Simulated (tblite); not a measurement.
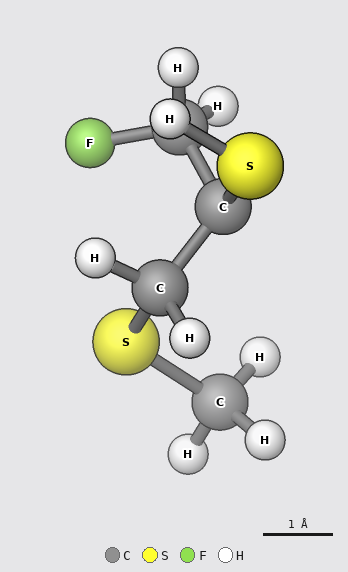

C₄H₈FS₂ (multiplicity 2), before the relaxation. The picture is a ball-and-stick view, seen from a free direction.

Level of theory: tblite, GFN2-xTB geometry optimisation, gas phase.

```xyz
15

C     2.6568    0.5600   -0.0005
S     1.3150    0.0542   -1.1117
C     0.0583   -0.9454   -0.2836
C    -0.7707   -0.1501    0.7002
S    -1.9282   -1.3760    1.4363
C    -1.6205    0.9160    0.0721
F    -1.4717    1.0041   -1.2911
H     2.9760   -0.2248    0.7069
H     2.4464    1.5305    0.5188
H     3.5315    0.7769   -0.6436
H     0.4936   -1.8524    0.1901
H    -0.6690   -1.2682   -1.0846
H    -2.9088   -1.5986    0.4360
H    -2.6846    0.6586    0.2583
H    -1.4286    1.9231    0.4951
```

Where does the relaxation end?

Answer. After 169 geometry steps the energy has fallen by 137.5 kJ/mol. The largest moves after the best rigid fit, 2.30 Å, are those of H13 and H15. By element the largest moves are H 2.30 Å, F 2.23 Å, S 1.29 Å, C 0.74 Å. Among the contacts that change: C4–S5 1.840 → 1.742 Å, S5–H13 1.418 → 1.333 Å, S2–C3 1.807 → 1.892 Å, C3–C4 1.512 → 1.452 Å. Among the angles between lasting bonds that change: C3–C4–S5 104.8° → 118.7°, C1–S2–C3 112.8° → 99.4°, S5–C4–C6 106.5° → 118.6°. Among other motions, groups turn about C1–S2 by about 25°.

The structure at the end:

```xyz
15

C     2.3259    0.3108    0.4270
S     1.4654    0.4435   -1.1612
C     0.1269   -0.8669   -0.8961
C    -0.9043   -0.4322    0.0286
S    -0.7656   -0.8786    1.7063
C    -1.7984    0.7010   -0.3346
F    -3.0590    0.5427    0.2098
H     2.7219   -0.6943    0.5422
H     1.6438    0.5494    1.2376
H     3.1368    1.0308    0.4017
H     0.6485   -1.7581   -0.5547
H    -0.2557   -1.0095   -1.9056
H    -1.9354   -0.3585    2.0765
H    -1.4357    1.6707    0.0420
H    -1.9198    0.7571   -1.4208
```

The end point in the same view:

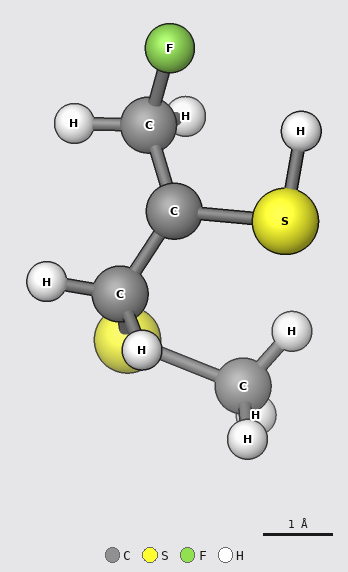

Cost: the GFN2-xTB geometry optimisation behind this (15 atoms in its input) needed 1.7 s on one thread of Arm Neoverse N1, with a peak memory of 0.18 GiB. The host was shared, so the time is rough.
